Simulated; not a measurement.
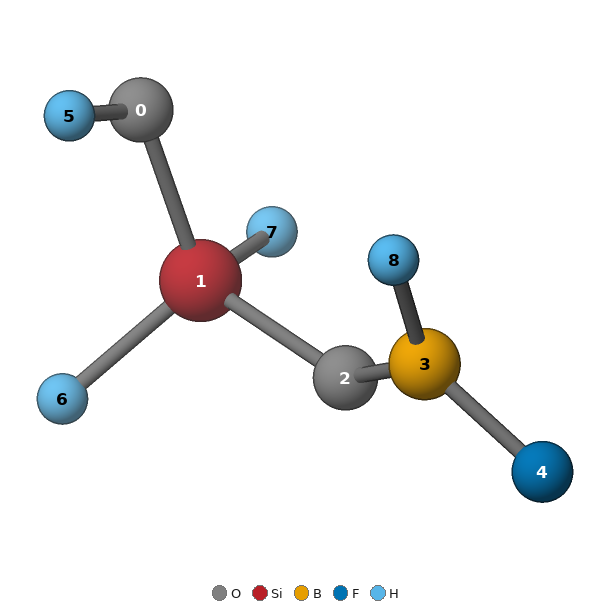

The picture shows the input geometry. Atoms are numbered from 0, in the order of the input.

Input file:

```yaml
crystal:
  periodic: [false, false, false]
  atoms:
    - {symbol: O, position_ang: [0.702790, -0.070523, 1.686330]}
    - {symbol: Si, position_ang: [1.139499, -0.060301, 0.111195]}
    - {symbol: O, position_ang: [-0.148385, -0.141789, -0.913492]}
    - {symbol: B, position_ang: [-1.487259, -0.134766, -0.845896]}
    - {symbol: F, position_ang: [-2.173345, -0.270755, -1.971097]}
    - {symbol: H, position_ang: [0.341711, 0.725598, 2.077509]}
    - {symbol: H, position_ang: [1.861032, 1.185203, -0.240163]}
    - {symbol: H, position_ang: [1.947528, -1.275147, -0.098956]}
    - {symbol: H, position_ang: [-2.095170, -0.003819, 0.177370]}
basis:
  gaussian: {orbitals: def2-SVP}
hamiltonian: {xc: {name: PBE}}
md: {timestep: 1 fs, n_steps: 30, ensemble: nvt_langevin, temperature: 700, initial_velocities: maxwell_boltzmann, friction: 0.01, seed: 867}
```

It was started with:

```sh
dft run in.yaml --threads 2 --pin off --events-out ev --progress --plain --max-ram 4352MiB
```

What the program printed (its end):

```
mean field -15413.99769677 eV, -566.4539673734 hartree, gradient 1.5e-5 eV, S^2 0.000000; 1 other end points of the search recorded, 0 dependent functions left out
the calculation of the forces begins
reference -15413.99773254 eV, -566.4539686881 hartree; 24, 24 occupied and 70, 70 virtual orbitals, 1016 factors
md step    30: t =    30.00 fs  T =   537.5 K  F+E_penalty+E_count = -15413.99769677 eV  E_kin = 0.625252 eV  (27 SCF iters)
Total energy: -15413.99773254 eV, -566.4539686881 hartree
Atom 0 at     0.697217    -0.198619     1.812823 Å, force     0.539985    -0.086331    -2.102625 eV/Å
Atom 1 at     1.174993    -0.087623     0.120043 Å, force    -0.107784    -1.030660     1.479703 eV/Å
Atom 2 at    -0.148751    -0.128049    -0.922786 Å, force    -1.527830     0.144561     0.030330 eV/Å
Atom 3 at    -1.550073     0.092301    -0.880819 Å, force     2.812625     0.347609     0.399619 eV/Å
Atom 4 at    -2.210866    -0.189551    -1.991999 Å, force    -0.372134     0.005133     0.264128 eV/Å
Atom 5 at     0.735251     0.690792     2.192813 Å, force    -0.069183     0.303735     0.266073 eV/Å
Atom 6 at     2.049933     1.098004    -0.093255 Å, force    -0.188779     0.431747    -0.060940 eV/Å
Atom 7 at     2.044663    -1.287918    -0.236542 Å, force    -0.493773     0.233935     0.216365 eV/Å
Atom 8 at    -1.947473     0.647329     0.143495 Å, force    -0.593127    -0.349728    -0.492653 eV/Å
Dipole moment:     0.129911     0.348700     0.212311 e Å
```

Self-consistency was reached.

Cost: the calculation behind this (9 atoms in its input) needed 44 s (wall time) on 2 threads of Arm Neoverse V1. The host was shared with other jobs. The program was a development build.
